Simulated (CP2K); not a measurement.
# C3H6OS (SMILES SCC1CO1) at GFN2-xTB

What is the vertical electron affinity of C3H6OS at GFN2-xTB? 

The calculation is run with CP2K 2026.2.

4 further runs of the same task are left out: 4 set aside as unsound or not needed.

### 1 Starting point

C3H6OS: 11 atoms, total charge 0, spin state singlet. As SMILES, `SCC1CO1`. Geometry: relaxed at PBE0-D4/def2-TZVP. This is a higher conformer, about 13 kJ/mol above the lowest found by a separate search.

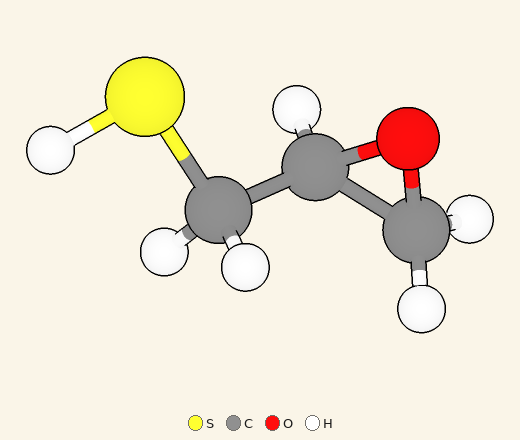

Viewed from a chosen angle; sulfur yellow, carbon grey, oxygen red, hydrogen white.

### 2 Energy and forces at GFN2-xTB

Input file molecule.xyz:

```xyz
11

S     -1.208200     0.247300     2.030000
C     -0.658800     0.551500     0.321500
C      0.613300    -0.192700     0.066900
C      0.916900    -0.742400    -1.250600
O      0.497400    -1.582100    -0.189900
H     -2.025900     1.307100     2.116500
H     -0.481000     1.620800     0.192500
H     -1.424800     0.225000    -0.383700
H      1.444600     0.069500     0.720000
H      0.198300    -0.619100    -2.057700
H      1.953400    -0.857900    -1.557400
```

Input file gas.inp:

```
&GLOBAL
  PROJECT_NAME gas
  RUN_TYPE ENERGY_FORCE
  PRINT_LEVEL MEDIUM
&END
&FORCE_EVAL
  METHOD QUICKSTEP
  &DFT
    CHARGE 0
    MULTIPLICITY 1
    ! Quickstep
    &QS
      METHOD XTB
      EPS_DEFAULT 1.0E-10
      &XTB
        GFN_TYPE TBLITE
        &TBLITE
          METHOD GFN2
        &END
        CHECK_ATOMIC_CHARGES F
      &END
    &END
    &POISSON
      PERIODIC NONE
      POISSON_SOLVER ANALYTIC
    &END
    ! self-consistent field
    &SCF
      SCF_GUESS ATOMIC
      EPS_SCF 1.0E-06
      MAX_SCF 150
      ADDED_MOS 8
      &DIAGONALIZATION
        ALGORITHM STANDARD
      &END
      &MIXING
        METHOD DIRECT_P_MIXING
        ALPHA 0.4
      &END
      &SMEAR ON
        METHOD FERMI_DIRAC
        ELECTRONIC_TEMPERATURE [K] 300
      &END
    &END
    &PRINT
      &MOMENTS
        PERIODIC F
        REFERENCE COM
        MAX_MOMENT 1
      &END
      &MO ON
        ENERGIES T
        OCCUPATION_NUMBERS T
        NDIGITS 6
        &EACH
          QS_SCF 0
        &END
        ADD_LAST NUMERIC
      &END
      &HIRSHFELD OFF
      &END
    &END
  &END
  ! structure
  &SUBSYS
    &CELL
      ABC [angstrom] 16 15.2 16.2
      PERIODIC NONE
    &END
    &TOPOLOGY
      COORD_FILE_NAME molecule.xyz
      COORD_FILE_FORMAT XYZ
      &CENTER_COORDINATES
      &END
    &END
  &END
  ! extra output
  &PRINT
    &FORCES ON
    &END
  &END
&END
```

Command:

```sh
$ OMP_NUM_THREADS=1 cp2k.psmp -i gas.inp > gas.out 2>&1
```

The program printed:

```text
CP2K| version string:                                       CP2K version 2026.2
 CP2K| Input file name                                                   gas.inp

 GLOBAL| Basis set file name                                           BASIS_SET
 GLOBAL| Potential file name                                           POTENTIAL
 GLOBAL| Coordinate file name                                       molecule.xyz
 GLOBAL| Method name                                                        CP2K
 GLOBAL| Project name                                                        gas
 GLOBAL| Run type                                                   ENERGY_FORCE
 GLOBAL| FFT library                                                       FFTW3
 GLOBAL| Diagonalization library                                       ScaLAPACK
 GLOBAL| Global print level                                               MEDIUM
 GLOBAL| Total number of message passing processes                             1
 GLOBAL| Number of threads for this process                                    1
 GLOBAL| CPU model name                                                  UNKNOWN

 CELL| Volume [angstrom^3]:                                          3939.840000
 CELL| Vector a [angstrom]:      16.000     0.000     0.000   |a| =    16.000000
 CELL| Vector b [angstrom]:       0.000    15.200     0.000   |b| =    15.200000
 CELL| Vector c [angstrom]:       0.000     0.000    16.200   |c| =    16.200000
 CELL| Angle (b,c), alpha [degree]:                                    90.000000
 CELL| Angle (a,c), beta  [degree]:                                    90.000000
 CELL| Angle (a,b), gamma [degree]:                                    90.000000
 CELL| Numerically orthorhombic:                                             YES
 CELL| Periodicity                                                          NONE

 GENERATE|  Preliminary Number of Bonds generated:                             0
 GENERATE|  Achieved consistency in connectivity generation.

                  #####   #####        #     #   #     #       #
                 #     # #     #      #    ##### #     #   # #####  ####
                 #     # #           #       #   ###   #       #   #    #
                 #     #  #####     #        #   #  #  #   #   #   ######
                 #   # #       #   #         #   #   # #   #   #   #
                 #    #  #     #  #          #   #  #  # # #   #    #   #
                  #### #  #####  #           #   ###   ##  #   #     ###

                                   GFN2-xTB
                                 Version 0.0

 xTB| Parameter file                                             xTB1_parameters
 xTB| Basis expansion STO-NG                                                   6
 xTB| Basis expansion STO-NG for Hydrogen                                      4
 xTB| Repulsive pair potential accuracy                               0.1000E-09
 xTB| Repulsive enhancement factor                                      0.000000
 xTB| Halogen interaction potential                                            T
 xTB| Halogen interaction potential cutoff radius                         20.000
 xTB| Nonbonded interactions                                                   F
 xTB| vdW potential type:                                              DFTD3(BJ)
 xTB| D3 Dispersion: Parameter                                         dftd3.dat
 xTB| Huckel constants ks kp kd                        1.850     2.250     2.000
 xTB| Huckel constants ksp k2sh                                  2.080     2.850
 xTB| Mataga-Nishimoto exponent                                            2.000
 xTB| Repulsion potential exponent                                         1.500
 xTB| Coordination number scaling kcn(s) kcn(p) kc     0.006    -0.003    -0.005
 xTB| Electronegativity scaling                                           -0.007
 xTB| Halogen potential scaling kxr kx2                          1.300     0.440
 xTB| SCC mixer:                                                       AUTO
 xTB| tblite accuracy:                                                 1.000E+00
 xTB| tblite SCC mixer damping:                                            0.400
 xTB| tblite SCC mixer iterations:                                           250
 xTB| tblite SCC mixer memory:                                               250
 xTB| tblite SCC mixer solver:                                         GVD
 xTB| tblite SCC mixer omega0:                                         1.000E-02
 xTB| tblite SCC mixer min weight:                                     1.000E+00
 xTB| tblite SCC mixer max weight:                                     1.000E+05
 xTB| tblite SCC mixer weight factor:                                  1.000E-02

 ATOMIC KIND INFORMATION

  1. Atomic kind: S                                     Number of atoms:       1

     Orbital Basis Set                                                 S _STO-4G

       Number of orbital shell sets:                                           3
       Number of orbital shells:                                               3
       Number of primitive Cartesian functions:                               11
       Number of Cartesian basis functions:                                   10
       Number of spherical basis functions:                                    9
       Norm type:                                                              3

     AE Potential information for                                         Sulfur
       Gaussian exponent of the core charge distribution:               1.922338
       Electronic configuration (s p d ...):                       2   4   0   0

[... 96 lines left out ...]
 PW_GRID|   Bounds   1             -7       7                Points:          15
 PW_GRID|   Bounds   2             -7       7                Points:          15
 PW_GRID|   Bounds   3             -7       7                Points:          15
 PW_GRID| Volume element (a.u.^3)   7.878         Volume (a.u.^3)     26587.3585
 PW_GRID| Grid span                                                    FULLSPACE

 POISSON| Solver                                                        ANALYTIC
 POISSON| Periodicity                                                       NONE

 Extrapolation method: initial_guess

 Number of electrons:                                                         30
 Number of occupied orbitals:                                                 15
 Number of molecular orbitals:                                                31

 Number of orbital functions:                                                 31
 Number of independent orbital functions:                                     31

 SCF WAVEFUNCTION OPTIMIZATION

  Step     Update method      Time    Convergence         Total energy    Change
  ------------------------------------------------------------------------------
     1 TBLite/Diag 0.40E+00    0.0     0.61692247       -16.5117387557 -1.65E+01
     2 TBLite/Diag 0.40E+00    0.0     0.45155998       -16.7376048440 -2.26E-01
     3 TBLite/Diag 0.40E+00    0.0     0.06417596       -16.7513544543 -1.37E-02
     4 TBLite/Diag 0.40E+00    0.0     0.00938227       -16.7514594719 -1.05E-04
     5 TBLite/Diag 0.40E+00    0.0     0.00702699       -16.7514922360 -3.28E-05
     6 TBLite/Diag 0.40E+00    0.0     0.00159776       -16.7514979095 -5.67E-06
     7 TBLite/Diag 0.40E+00    0.0     0.00054894       -16.7514982167 -3.07E-07
     8 TBLite/Diag 0.40E+00    0.0     0.00029381       -16.7514983236 -1.07E-07
     9 TBLite/Diag 0.40E+00    0.0     0.00004707       -16.7514983270 -3.36E-09
    10 TBLite/Diag 0.40E+00    0.0     0.00002902       -16.7514983272 -2.63E-10
    11 TBLite/Diag 0.40E+00    0.0     0.00001871       -16.7514983276 -4.19E-10
    12 TBLite/Diag 0.40E+00    0.0     0.00000085       -16.7514983277 -1.74E-12

  *** SCF run converged in    12 steps ***

  Core Hamiltonian energy:                                    -16.92825591911232
  Repulsive potential energy:                                   0.15207698619939
  Electrostatic energy:                                         0.03064157536624
  Self-consistent dispersion energy:                           -0.00596196134010
  Non-self consistent dispersion energy:                        0.00000099123679
  Correction for halogen bonding:                               0.00000000000000
  Electronic entropic energy:                                  -0.00000000000000
  Fermi energy:                                                -0.24413059637150

  Total energy:                                               -16.75149832765001
  Total energy (extrapolated to T->0):                        -16.75149832765001

 MULLIKEN POPULATION ANALYSIS

  # Atom   Element   Kind        Atomic population                    Net charge
       1     S          1                 6.253766                     -0.253766
       2     C          2                 4.008230                     -0.008230
       3     C          2                 3.889301                      0.110699
[... 7 lines of this table left out ...]
      11     H          4                 0.950687                      0.049313
 # Total charge                          30.000000                     -0.000000

 TB_DIPOLE| Dipole type                                             non-periodic
 TB_DIPOLE| Ref. Point [Bohr]      14.75331777      13.90124174      16.31449780
 TB_DIPOLE| Moment [a.u.]           0.01346996       1.15378217      -0.63806569
 TB_DIPOLE| Moment [Debye]          0.03423722       2.93262148      -1.62180107
 TB_DIPOLE| Derivative [a.u.]       0.00000000       0.00000000       0.00000000

 MO| EIGENVALUES AND OCCUPATION NUMBERS
 MO|
 MO|  Index      Eigenvalue [a.u.]        Eigenvalue [eV]             Occupation
 MO|      1              -0.726400             -19.766344               2.000000
 MO|      2              -0.719366             -19.574934               2.000000
 MO|      3              -0.653523             -17.783260               2.000000
[... 27 lines of this table left out ...]
 MO|     31               0.511722              13.924661               0.000000
 MO| Sum:                                                              30.000000
 MO| E(Fermi):           -0.244131 a.u.         -6.643131 eV
 MO| Band gap:            0.165197 a.u.          4.495236 eV

 ENERGY| Total FORCE_EVAL ( QS ) energy [hartree]            -16.751498327650008

 FORCES| Atomic forces [hartree/bohr]
 FORCES|   Atom     x               y               z               |f|
 FORCES|      1 -3.74010617E-03  1.88479519E-03  5.85890998E-03   7.20192149E-03
 FORCES|      2 -1.65057073E-04  6.50802502E-03 -7.37840114E-03   9.83983928E-03
 FORCES|      3  2.05141370E-03 -1.51687806E-02  2.99143114E-03   1.55964375E-02
[... 8 lines of this table left out ...]
 FORCES| Sum    -1.82145965E-17  9.50574255E-17  1.20238021E-16
 FORCES| Total atomic force                                       1.54353061E-16

 MEMORY| Estimated peak process memory [MiB]                                 140

 -------------------------------------------------------------------------------
 ----                             MULTIGRID INFO                            ----
 -------------------------------------------------------------------------------
 total grid count     :           930              cutoff [a.u.]            1.00

 -------------------------------------------------------------------------------
 -                                                                             -
 -                                T I M I N G                                  -
 -                                                                             -
 -------------------------------------------------------------------------------
 SUBROUTINE                       CALLS  ASD         SELF TIME        TOTAL TIME
                                MAXIMUM       AVERAGE  MAXIMUM  AVERAGE  MAXIMUM
 CP2K                                 1  1.0    0.003    0.003    0.042    0.042
 qs_forces                            1  2.0    0.000    0.000    0.032    0.032
 qs_energies                          1  3.0    0.000    0.000    0.029    0.029
 scf_env_do_scf                       1  4.0    0.000    0.000    0.025    0.025
 scf_env_do_scf_inner_loop           12  5.0    0.003    0.003    0.025    0.025
 qs_scf_new_mos                      12  6.0    0.000    0.000    0.015    0.015
 cp_dbcsr_plus_fm_fm_t               14  7.9    0.000    0.000    0.009    0.009
 calculate_dm_sparse                 13  7.0    0.000    0.000    0.008    0.008
 dbcsr_multiply_generic              14  8.9    0.000    0.000    0.007    0.007
 rebuild_ks_matrix                   13  6.8    0.000    0.000    0.006    0.006
 build_tblite_ks_matrix              13  7.8    0.005    0.005    0.006    0.006
 qs_ks_update_qs_env                 12  6.0    0.000    0.000    0.005    0.005
 qs_init_subsys                       1  2.0    0.001    0.001    0.004    0.004
 copy_dbcsr_to_fm                    25  7.4    0.000    0.000    0.004    0.004
 make_m2s                            28  9.9    0.000    0.000    0.003    0.003
 -------------------------------------------------------------------------------

 -------------------------------------------------------------------------------
```

It took 0.3 s on 1 thread of Arm Neoverse V1, shared host.

(Continued in part 2 of 2.)
